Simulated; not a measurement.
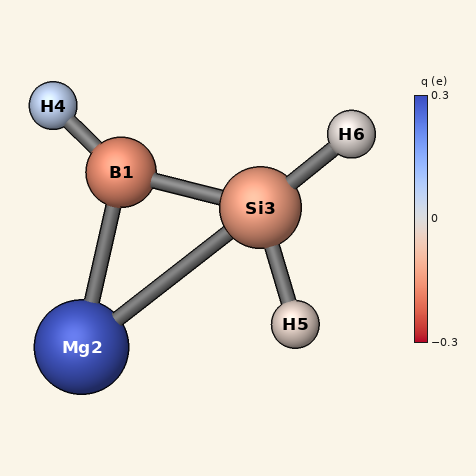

Atoms are coloured by their Mulliken charges. The computed structure is the end point of a PBE0-D4/def2-TZVP optimisation. No frequency run is at hand to confirm it as a minimum. Level of theory: RKS PBE0-D4/def2-TZVP.

List the Mulliken charges.

| atom | value (e) |
| --- | --- |
| B1 | −0.16 |
| Mg2 | 0.28 |
| Si3 | −0.14 |
| H4 | 0.06 |
| H5 | −0.03 |
| H6 | −0.01 |

Mulliken values depend strongly on the basis set and can even reverse the polarity of a bond.

Run time: the PBE0-D4/def2-TZVP run behind this (6 atoms in its input) took 30 s of wall time on 2 threads of Arm Neoverse V1. The host was shared, and the program was a development build.
